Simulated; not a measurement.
## Molecular dynamics of CH₆BFO (part 1 of 3)

System: CH₆BFO.
Method: RKS B3LYP/6-31G*.

It belongs to a series of runs on one base structure; here: dynamics from the highest image of the converged band. Figures and captions count atoms from 1; the log counts them from 0 in places.

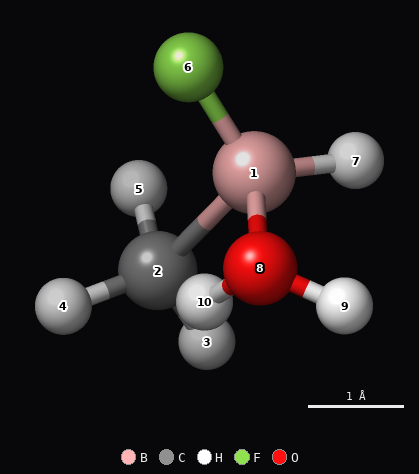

The input geometry (ball-and-stick view, seen at a tilt; atoms are numbered from 1 in the order of the input).

**Input**
```yaml
crystal:
  periodic: [false, false, false]
  atoms:
    - { symbol: B, position_ang: [-0.005393, -0.311177, 0.141511] }
    - { symbol: C, position_ang: [-0.020449, -0.018543, 1.920153] }
    - { symbol: H, position_ang: [-0.995725, -0.008441, 2.416983] }
    - { symbol: H, position_ang: [0.741425, -0.418098, 2.60505] }
    - { symbol: H, position_ang: [0.270121, 1.023852, 1.753547] }
    - { symbol: F, position_ang: [1.171387, 0.112143, -0.3791] }
    - { symbol: H, position_ang: [-1.028645, 0.135276, -0.300456] }
    - { symbol: O, position_ang: [-0.025857, -1.896558, 0.207725] }
    - { symbol: H, position_ang: [-0.905122, -2.217892, -0.052528] }
    - { symbol: H, position_ang: [-0.080043, -1.266962, 1.258817] }
basis:
  gaussian: { orbitals: "6-31G*" }
hamiltonian:
  xc: b3lyp
md:
  timestep: 0.5
  n_steps: 200
  ensemble: nve
  temperature: 100.0
  initial_velocities: maxwell_boltzmann
  seed: 7445
```

Machine: 1 thread of Arm Neoverse V2, 24 GiB of memory available, shared host.

Launched with:
```bash
dft run input.yaml --threads 1 --pin off --max-ram 2048MiB --backend cpu --events-out ev --progress --plain --runs-dir out
```

**Output**
```
Engine: dft, aarch64-unknown-linux-gnu
Functional definition: B3LYP
  parameter a0 = 0.2
  parameter ax = 0.72
  parameter ac = 0.81
  exchange = (1 - a0 - ax)*slater_x + ax*b88_x + a0*exact_x
  correlation = (1 - ac)*vwn_rpa_c + ac*lyp_c
806 factors; integrals over basis functions are off by at most 5.2e-4 eV
mean field evaluation 1: about -6569.5024 eV, gradient 5.6e1 eV
mean field evaluation 2: about -6566.0430 eV, gradient 7.1e1 eV
mean field evaluation 4: about -6575.2758 eV, gradient 2.4e0 eV
mean field evaluation 8: about -6575.2962 eV, gradient 2.1e-1 eV
mean field -6575.29623735 eV, -241.6376798267 hartree, gradient 3.6e-5 eV, S^2 0.000000; 0 other end points of the search recorded, 0 dependent functions left out
the calculation of the forces begins
reference -6575.29641256 eV, -241.6376862655 hartree; 17, 17 occupied and 55, 55 virtual orbitals, 806 factors
md step     0: t =     0.00 fs  T =   100.0 K  F+E_penalty+E_count = -6575.29623735 eV  E_kin = 0.103408 eV  conserved = -6575.19282935 eV  (24 SCF iters)
these checks for a lower state are left out or cut short: starts, cluster_reference, orbital_swaps, neighbouring_geometries, increment
806 factors; integrals over basis functions are off by at most 5.2e-4 eV
mean field evaluation 16: about -6575.2851 eV, gradient 5.5e-1 eV
mean field -6575.29423673 eV, -241.6376063053 hartree, gradient 7.2e-6 eV, S^2 0.000000; 0 other end points of the search recorded, 0 dependent functions left out
the calculation of the forces begins
reference -6575.29441189 eV, -241.6376127424 hartree; 17, 17 occupied and 55, 55 virtual orbitals, 806 factors
md step     1: t =     0.50 fs  T =    98.1 K  F+E_penalty+E_count = -6575.29423673 eV  E_kin = 0.101444 eV  conserved = -6575.19279304 eV  (23 SCF iters)
[... from here on the SCF iterations and repeated set-up lines of each step are left out, up to the last step ...]
md step     2: t =     1.00 fs  T =    92.7 K  F+E_penalty+E_count = -6575.28859296 eV  E_kin = 0.095889 eV  conserved = -6575.19270441 eV  (23 SCF iters)
md step     3: t =     1.50 fs  T =    85.2 K  F+E_penalty+E_count = -6575.28066751 eV  E_kin = 0.088070 eV  conserved = -6575.19259748 eV  (22 SCF iters)
md step     4: t =     2.00 fs  T =    77.0 K  F+E_penalty+E_count = -6575.27210649 eV  E_kin = 0.079592 eV  conserved = -6575.19251410 eV  (23 SCF iters)
md step     5: t =     2.50 fs  T =    69.4 K  F+E_penalty+E_count = -6575.26420169 eV  E_kin = 0.071720 eV  conserved = -6575.19248213 eV  (23 SCF iters)
md step     6: t =     3.00 fs  T =    62.8 K  F+E_penalty+E_count = -6575.25746420 eV  E_kin = 0.064963 eV  conserved = -6575.19250137 eV  (22 SCF iters)
md step     7: t =     3.50 fs  T =    57.1 K  F+E_penalty+E_count = -6575.25162186 eV  E_kin = 0.059075 eV  conserved = -6575.19254642 eV  (22 SCF iters)
md step     8: t =     4.00 fs  T =    51.7 K  F+E_penalty+E_count = -6575.24599951 eV  E_kin = 0.053416 eV  conserved = -6575.19258355 eV  (22 SCF iters)
md step     9: t =     4.50 fs  T =    45.9 K  F+E_penalty+E_count = -6575.24003343 eV  E_kin = 0.047445 eV  conserved = -6575.19258876 eV  (22 SCF iters)
md step    10: t =     5.00 fs  T =    39.7 K  F+E_penalty+E_count = -6575.23364443 eV  E_kin = 0.041087 eV  conserved = -6575.19255699 eV  (23 SCF iters)
md step    11: t =     5.50 fs  T =    33.7 K  F+E_penalty+E_count = -6575.22732216 eV  E_kin = 0.034821 eV  conserved = -6575.19250090 eV  (24 SCF iters)
md step    12: t =     6.00 fs  T =    28.5 K  F+E_penalty+E_count = -6575.22193686 eV  E_kin = 0.029495 eV  conserved = -6575.19244210 eV  (24 SCF iters)
md step    13: t =     6.50 fs  T =    25.1 K  F+E_penalty+E_count = -6575.21840314 eV  E_kin = 0.026001 eV  conserved = -6575.19240218 eV  (22 SCF iters)
md step    14: t =     7.00 fs  T =    24.1 K  F+E_penalty+E_count = -6575.21734287 eV  E_kin = 0.024948 eV  conserved = -6575.19239479 eV  (22 SCF iters)
md step    15: t =     7.50 fs  T =    25.6 K  F+E_penalty+E_count = -6575.21886989 eV  E_kin = 0.026448 eV  conserved = -6575.19242179 eV  (22 SCF iters)
md step    16: t =     8.00 fs  T =    29.1 K  F+E_penalty+E_count = -6575.22256353 eV  E_kin = 0.030091 eV  conserved = -6575.19247251 eV  (23 SCF iters)
md step    17: t =     8.50 fs  T =    34.0 K  F+E_penalty+E_count = -6575.22763709 eV  E_kin = 0.035109 eV  conserved = -6575.19252769 eV  (24 SCF iters)
md step    18: t =     9.00 fs  T =    39.3 K  F+E_penalty+E_count = -6575.23323596 eV  E_kin = 0.040668 eV  conserved = -6575.19256818 eV  (24 SCF iters)
md step    19: t =     9.50 fs  T =    44.6 K  F+E_penalty+E_count = -6575.23873505 eV  E_kin = 0.046151 eV  conserved = -6575.19258365 eV  (23 SCF iters)
md step    20: t =    10.00 fs  T =    49.6 K  F+E_penalty+E_count = -6575.24389137 eV  E_kin = 0.051312 eV  conserved = -6575.19257904 eV  (25 SCF iters)
md step    21: t =    10.50 fs  T =    54.3 K  F+E_penalty+E_count = -6575.24876493 eV  E_kin = 0.056194 eV  conserved = -6575.19257113 eV  (23 SCF iters)
md step    22: t =    11.00 fs  T =    58.9 K  F+E_penalty+E_count = -6575.25346462 eV  E_kin = 0.060888 eV  conserved = -6575.19257624 eV  (24 SCF iters)
md step    23: t =    11.50 fs  T =    63.2 K  F+E_penalty+E_count = -6575.25790429 eV  E_kin = 0.065307 eV  conserved = -6575.19259746 eV  (23 SCF iters)
md step    24: t =    12.00 fs  T =    66.9 K  F+E_penalty+E_count = -6575.26175657 eV  E_kin = 0.069134 eV  conserved = -6575.19262222 eV  (22 SCF iters)
md step    25: t =    12.50 fs  T =    69.6 K  F+E_penalty+E_count = -6575.26464148 eV  E_kin = 0.072009 eV  conserved = -6575.19263201 eV  (22 SCF iters)
md step    26: t =    13.00 fs  T =    71.4 K  F+E_penalty+E_count = -6575.26640876 eV  E_kin = 0.073794 eV  conserved = -6575.19261520 eV  (22 SCF iters)
md step    27: t =    13.50 fs  T =    72.3 K  F+E_penalty+E_count = -6575.26731979 eV  E_kin = 0.074746 eV  conserved = -6575.19257335 eV  (23 SCF iters)
md step    28: t =    14.00 fs  T =    73.0 K  F+E_penalty+E_count = -6575.26803110 eV  E_kin = 0.075513 eV  conserved = -6575.19251804 eV  (23 SCF iters)
md step    29: t =    14.50 fs  T =    74.4 K  F+E_penalty+E_count = -6575.26942021 eV  E_kin = 0.076957 eV  conserved = -6575.19246306 eV  (27 SCF iters)
md step    30: t =    15.00 fs  T =    77.3 K  F+E_penalty+E_count = -6575.27236840 eV  E_kin = 0.079950 eV  conserved = -6575.19241860 eV  (27 SCF iters)
md step    31: t =    15.50 fs  T =    82.4 K  F+E_penalty+E_count = -6575.27759832 eV  E_kin = 0.085210 eV  conserved = -6575.19238809 eV  (27 SCF iters)
md step    32: t =    16.00 fs  T =    90.2 K  F+E_penalty+E_count = -6575.28561572 eV  E_kin = 0.093247 eV  conserved = -6575.19236844 eV  (26 SCF iters)
md step    33: t =    16.50 fs  T =   101.0 K  F+E_penalty+E_count = -6575.29675815 eV  E_kin = 0.104406 eV  conserved = -6575.19235188 eV  (26 SCF iters)
md step    34: t =    17.00 fs  T =   115.1 K  F+E_penalty+E_count = -6575.31132599 eV  E_kin = 0.118998 eV  conserved = -6575.19232847 eV  (27 SCF iters)
md step    35: t =    17.50 fs  T =   132.9 K  F+E_penalty+E_count = -6575.32974740 eV  E_kin = 0.137455 eV  conserved = -6575.19229206 eV  (27 SCF iters)
md step    36: t =    18.00 fs  T =   155.2 K  F+E_penalty+E_count = -6575.35268804 eV  E_kin = 0.160442 eV  conserved = -6575.19224648 eV  (26 SCF iters)
md step    37: t =    18.50 fs  T =   182.6 K  F+E_penalty+E_count = -6575.38099776 eV  E_kin = 0.188785 eV  conserved = -6575.19221238 eV  (26 SCF iters)
md step    38: t =    19.00 fs  T =   215.8 K  F+E_penalty+E_count = -6575.41541026 eV  E_kin = 0.223187 eV  conserved = -6575.19222331 eV  (26 SCF iters)
md step    39: t =    19.50 fs  T =   255.1 K  F+E_penalty+E_count = -6575.45605325 eV  E_kin = 0.263744 eV  conserved = -6575.19230882 eV  (24 SCF iters)
md step    40: t =    20.00 fs  T =   299.4 K  F+E_penalty+E_count = -6575.50202797 eV  E_kin = 0.309561 eV  conserved = -6575.19246671 eV  (24 SCF iters)
md step    41: t =    20.50 fs  T =   347.0 K  F+E_penalty+E_count = -6575.55145965 eV  E_kin = 0.358818 eV  conserved = -6575.19264182 eV  (25 SCF iters)
md step    42: t =    21.00 fs  T =   396.1 K  F+E_penalty+E_count = -6575.60229844 eV  E_kin = 0.409561 eV  conserved = -6575.19273777 eV  (25 SCF iters)
md step    43: t =    21.50 fs  T =   445.8 K  F+E_penalty+E_count = -6575.65365788 eV  E_kin = 0.460978 eV  conserved = -6575.19267957 eV  (24 SCF iters)
md step    44: t =    22.00 fs  T =   497.3 K  F+E_penalty+E_count = -6575.70678263 eV  E_kin = 0.514285 eV  conserved = -6575.19249813 eV  (24 SCF iters)
md step    45: t =    22.50 fs  T =   553.3 K  F+E_penalty+E_count = -6575.76448483 eV  E_kin = 0.572128 eV  conserved = -6575.19235641 eV  (24 SCF iters)
md step    46: t =    23.00 fs  T =   615.4 K  F+E_penalty+E_count = -6575.82880318 eV  E_kin = 0.636362 eV  conserved = -6575.19244146 eV  (24 SCF iters)
md step    47: t =    23.50 fs  T =   682.4 K  F+E_penalty+E_count = -6575.89845633 eV  E_kin = 0.705663 eV  conserved = -6575.19279318 eV  (24 SCF iters)
md step    48: t =    24.00 fs  T =   749.6 K  F+E_penalty+E_count = -6575.96841782 eV  E_kin = 0.775164 eV  conserved = -6575.19325404 eV  (24 SCF iters)
md step    49: t =    24.50 fs  T =   811.0 K  F+E_penalty+E_count = -6576.03222996 eV  E_kin = 0.838626 eV  conserved = -6575.19360366 eV  (24 SCF iters)
md step    50: t =    25.00 fs  T =   862.1 K  F+E_penalty+E_count = -6576.08519535 eV  E_kin = 0.891475 eV  conserved = -6575.19372059 eV  (24 SCF iters)
md step    51: t =    25.50 fs  T =   901.8 K  F+E_penalty+E_count = -6576.12617179 eV  E_kin = 0.932549 eV  conserved = -6575.19362283 eV  (24 SCF iters)
md step    52: t =    26.00 fs  T =   932.2 K  F+E_penalty+E_count = -6576.15732761 eV  E_kin = 0.963923 eV  conserved = -6575.19340441 eV  (24 SCF iters)
md step    53: t =    26.50 fs  T =   956.9 K  F+E_penalty+E_count = -6576.18270040 eV  E_kin = 0.989534 eV  conserved = -6575.19316612 eV  (24 SCF iters)
md step    54: t =    27.00 fs  T =   980.2 K  F+E_penalty+E_count = -6576.20658756 eV  E_kin = 1.013603 eV  conserved = -6575.19298417 eV  (24 SCF iters)
md step    55: t =    27.50 fs  T =  1005.1 K  F+E_penalty+E_count = -6576.23228443 eV  E_kin = 1.039378 eV  conserved = -6575.19290639 eV  (24 SCF iters)
md step    56: t =    28.00 fs  T =  1033.1 K  F+E_penalty+E_count = -6576.26125206 eV  E_kin = 1.068292 eV  conserved = -6575.19296034 eV  (24 SCF iters)
md step    57: t =    28.50 fs  T =  1063.2 K  F+E_penalty+E_count = -6576.29263747 eV  E_kin = 1.099484 eV  conserved = -6575.19315302 eV  (24 SCF iters)
md step    58: t =    29.00 fs  T =  1092.5 K  F+E_penalty+E_count = -6576.32318098 eV  E_kin = 1.129727 eV  conserved = -6575.19345370 eV  (24 SCF iters)
md step    59: t =    29.50 fs  T =  1115.9 K  F+E_penalty+E_count = -6576.34775126 eV  E_kin = 1.153975 eV  conserved = -6575.19377601 eV  (24 SCF iters)
md step    60: t =    30.00 fs  T =  1128.3 K  F+E_penalty+E_count = -6576.36074231 eV  E_kin = 1.166759 eV  conserved = -6575.19398373 eV  (24 SCF iters)
md step    61: t =    30.50 fs  T =  1125.9 K  F+E_penalty+E_count = -6576.35820124 eV  E_kin = 1.164260 eV  conserved = -6575.19394158 eV  (24 SCF iters)
md step    62: t =    31.00 fs  T =  1108.5 K  F+E_penalty+E_count = -6576.33989747 eV  E_kin = 1.146290 eV  conserved = -6575.19360782 eV  (25 SCF iters)
md step    63: t =    31.50 fs  T =  1080.0 K  F+E_penalty+E_count = -6576.30996692 eV  E_kin = 1.116854 eV  conserved = -6575.19311293 eV  (24 SCF iters)
md step    64: t =    32.00 fs  T =  1046.7 K  F+E_penalty+E_count = -6576.27504374 eV  E_kin = 1.082322 eV  conserved = -6575.19272208 eV  (24 SCF iters)
md step    65: t =    32.50 fs  T =  1013.3 K  F+E_penalty+E_count = -6576.24050523 eV  E_kin = 1.047860 eV  conserved = -6575.19264562 eV  (24 SCF iters)
md step    66: t =    33.00 fs  T =   981.2 K  F+E_penalty+E_count = -6576.20750757 eV  E_kin = 1.014648 eV  conserved = -6575.19285909 eV  (24 SCF iters)
md step    67: t =    33.50 fs  T =   947.9 K  F+E_penalty+E_count = -6576.17329004 eV  E_kin = 0.980155 eV  conserved = -6575.19313481 eV  (24 SCF iters)
md step    68: t =    34.00 fs  T =   910.1 K  F+E_penalty+E_count = -6576.13434277 eV  E_kin = 0.941100 eV  conserved = -6575.19324271 eV  (24 SCF iters)
md step    69: t =    34.50 fs  T =   867.0 K  F+E_penalty+E_count = -6576.08967740 eV  E_kin = 0.896575 eV  conserved = -6575.19310221 eV  (24 SCF iters)
md step    70: t =    35.00 fs  T =   821.2 K  F+E_penalty+E_count = -6576.04201693 eV  E_kin = 0.849238 eV  conserved = -6575.19277875 eV  (24 SCF iters)
md step    71: t =    35.50 fs  T =   777.9 K  F+E_penalty+E_count = -6575.99682947 eV  E_kin = 0.804428 eV  conserved = -6575.19240128 eV  (24 SCF iters)
md step    72: t =    36.00 fs  T =   742.9 K  F+E_penalty+E_count = -6575.96035284 eV  E_kin = 0.768261 eV  conserved = -6575.19209168 eV  (24 SCF iters)
md step    73: t =    36.50 fs  T =   721.1 K  F+E_penalty+E_count = -6575.93766243 eV  E_kin = 0.745726 eV  conserved = -6575.19193625 eV  (24 SCF iters)
md step    74: t =    37.00 fs  T =   714.9 K  F+E_penalty+E_count = -6575.93127211 eV  E_kin = 0.739293 eV  conserved = -6575.19197941 eV  (24 SCF iters)
md step    75: t =    37.50 fs  T =   723.5 K  F+E_penalty+E_count = -6575.94041572 eV  E_kin = 0.748196 eV  conserved = -6575.19221963 eV  (24 SCF iters)
md step    76: t =    38.00 fs  T =   743.2 K  F+E_penalty+E_count = -6575.96109472 eV  E_kin = 0.768493 eV  conserved = -6575.19260161 eV  (24 SCF iters)
md step    77: t =    38.50 fs  T =   767.8 K  F+E_penalty+E_count = -6575.98700063 eV  E_kin = 0.793988 eV  conserved = -6575.19301262 eV  (24 SCF iters)
md step    78: t =    39.00 fs  T =   791.1 K  F+E_penalty+E_count = -6576.01133960 eV  E_kin = 0.818043 eV  conserved = -6575.19329659 eV  (24 SCF iters)
md step    79: t =    39.50 fs  T =   808.4 K  F+E_penalty+E_count = -6576.02928111 eV  E_kin = 0.835972 eV  conserved = -6575.19330884 eV  (24 SCF iters)
md step    80: t =    40.00 fs  T =   819.2 K  F+E_penalty+E_count = -6576.04014489 eV  E_kin = 0.847128 eV  conserved = -6575.19301667 eV  (24 SCF iters)
md step    81: t =    40.50 fs  T =   827.1 K  F+E_penalty+E_count = -6576.04783040 eV  E_kin = 0.855244 eV  conserved = -6575.19258607 eV  (24 SCF iters)
md step    82: t =    41.00 fs  T =   837.5 K  F+E_penalty+E_count = -6576.05833424 eV  E_kin = 0.866008 eV  conserved = -6575.19232582 eV  (24 SCF iters)
md step    83: t =    41.50 fs  T =   853.7 K  F+E_penalty+E_count = -6576.07528633 eV  E_kin = 0.882830 eV  conserved = -6575.19245594 eV  (25 SCF iters)
md step    84: t =    42.00 fs  T =   874.1 K  F+E_penalty+E_count = -6576.09681438 eV  E_kin = 0.903909 eV  conserved = -6575.19290579 eV  (24 SCF iters)
md step    85: t =    42.50 fs  T =   892.7 K  F+E_penalty+E_count = -6576.11652938 eV  E_kin = 0.923151 eV  conserved = -6575.19337835 eV  (24 SCF iters)
md step    86: t =    43.00 fs  T =   903.4 K  F+E_penalty+E_count = -6576.12775673 eV  E_kin = 0.934154 eV  conserved = -6575.19360312 eV  (24 SCF iters)
md step    87: t =    43.50 fs  T =   903.2 K  F+E_penalty+E_count = -6576.12749694 eV  E_kin = 0.933995 eV  conserved = -6575.19350219 eV  (24 SCF iters)
md step    88: t =    44.00 fs  T =   894.0 K  F+E_penalty+E_count = -6576.11765971 eV  E_kin = 0.924491 eV  conserved = -6575.19316880 eV  (24 SCF iters)
md step    89: t =    44.50 fs  T =   880.9 K  F+E_penalty+E_count = -6576.10372318 eV  E_kin = 0.910961 eV  conserved = -6575.19276258 eV  (24 SCF iters)
```

The B3LYP/6-31G* dynamics run behind this (10 atoms in its input) took 6.5 min (wall time) on one thread of Arm Neoverse V2. The machine was shared, so the time is rough. The program was a development build.
